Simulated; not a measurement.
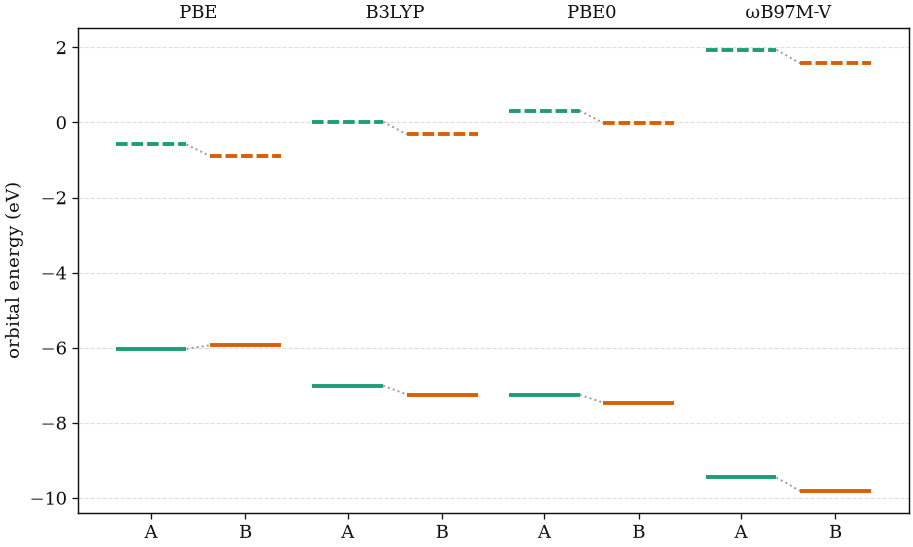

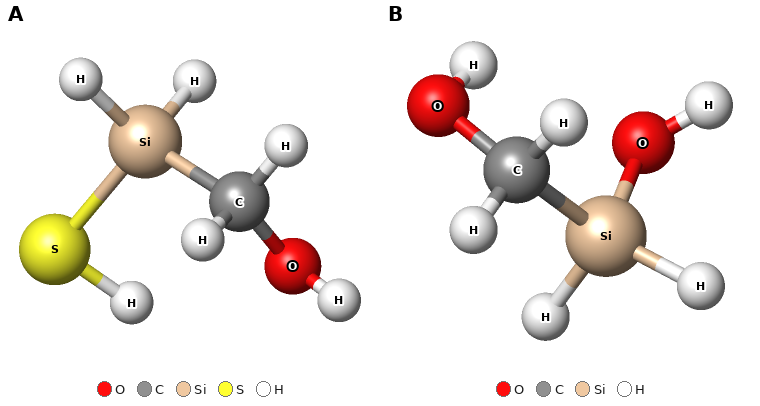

One change: A, CH₆OSSi (SMILES OC[SiH2]S), becomes B, CH₆O₂Si (SMILES OC[SiH2]O). SH on Si is replaced by OH. HOMO (solid) and LUMO (dashed) computed in def2-TZVPP at PBE0-D4/def2-TZVP geometries, both minima by their frequencies, gas phase. Empty levels above zero depend strongly on the basis.

Question: What does the change do to HOMO and LUMO?

Answer: PBE: the HOMO rises by 0.10 eV, the LUMO falls by 0.31 eV, and the separation goes from 5.45 to 5.04 eV. B3LYP: the HOMO falls by 0.24 eV, the LUMO falls by 0.34 eV, and the separation goes from 7.03 to 6.93 eV. PBE0: the HOMO falls by 0.21 eV, the LUMO falls by 0.33 eV, and the separation goes from 7.56 to 7.45 eV. ωB97M-V: the HOMO falls by 0.36 eV, the LUMO falls by 0.36 eV, and the separation goes from 11.39 to 11.39 eV.

Question: Do the functionals agree on the effect?

Answer: Not on every direction; the HOMO shift lies between −0.36 and 0.10 eV and the LUMO shift between −0.36 and −0.31 eV, while the separations themselves differ by up to 6.4 eV between functionals.

Known limits of this run: one conformer of each flexible molecule.
